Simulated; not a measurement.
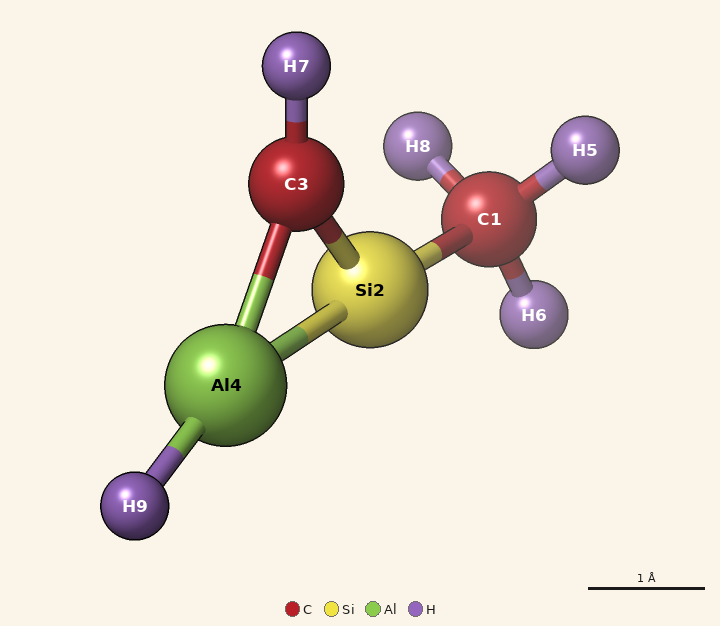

Orthographic view. Atoms fade into the background with distance from the viewer. Computed geometry: PBE0-D4/def2-TZVP optimisation. No frequency run is at hand to confirm it as a minimum.

Give the geometry as a Z-matrix, atoms in numerical order, with these reference atoms: 2 to 1; 3 to 2, 1; 4 to 3, 2, 1; 5 to 1, 2, 3; 6 to 1, 5, 2; 7 to 3, 2, 1; 8 to 1, 6, 5; 9 to 4, 3, 7.

```
C  
Si   1   1.877
C    2   1.754   1   128.5
Al   3   1.884   2    76.8   1   179.6
H    1   1.093   2   109.6   3    49.3
H    1   1.091   5   109.2   2  -122.8
H    3   1.086   2   138.9   1    -0.5
H    1   1.094   6   108.7   5   117.9
H    4   1.580   3   151.5   7    -0.1
```

Run time: the PBE0-D4/def2-TZVP run behind this (9 atoms in its input) needed 33 s (wall time) on 2 threads of Arm Neoverse V2. The host was shared with other jobs. The program was a development build.
